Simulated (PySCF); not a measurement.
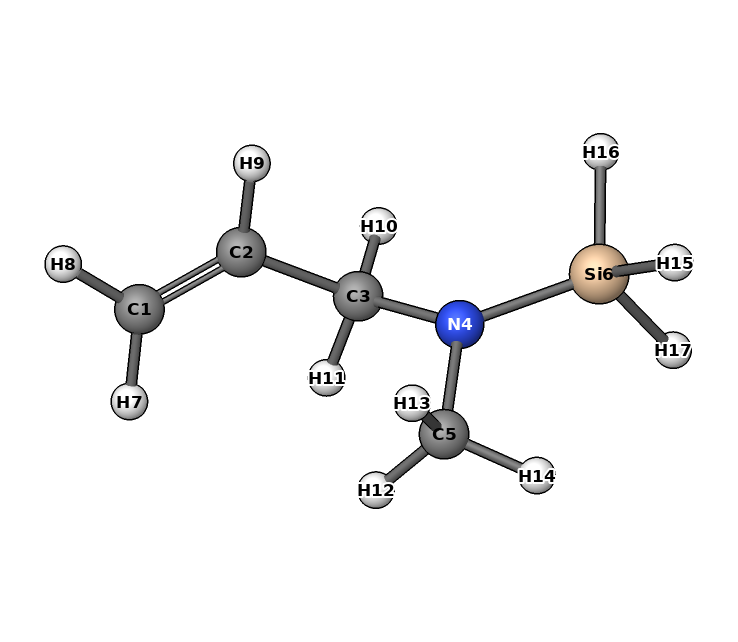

The questions are on isotropic NMR shieldings of the C atoms. Geometry: a frame of a GFN2-xTB molecular-dynamics simulation, not a minimum. Level of theory: GIAO PBE0/pcSseg-1 NMR shielding, non-relativistic, gas phase (PySCF 2.14.0).

### Which C atom is the most shielded (lowest chemical shift)?

C5 (143.4 ppm).

### Which C atom is the least shielded (highest chemical shift)?

C2 (37.8 ppm).

### How wide is the range of C shifts?

105.6 ppm.

List the isotropic NMR shieldings of the C atoms.

| atom | σ (ppm) |
| --- | --- |
| C1 | 65.1 |
| C2 | 37.8 |
| C3 | 125.8 |
| C5 | 143.4 |

Timing: the PBE0/pcSseg-1 NMR shielding run behind this (17 atoms in its input) took 46 s of wall time on one thread (processor not recorded).
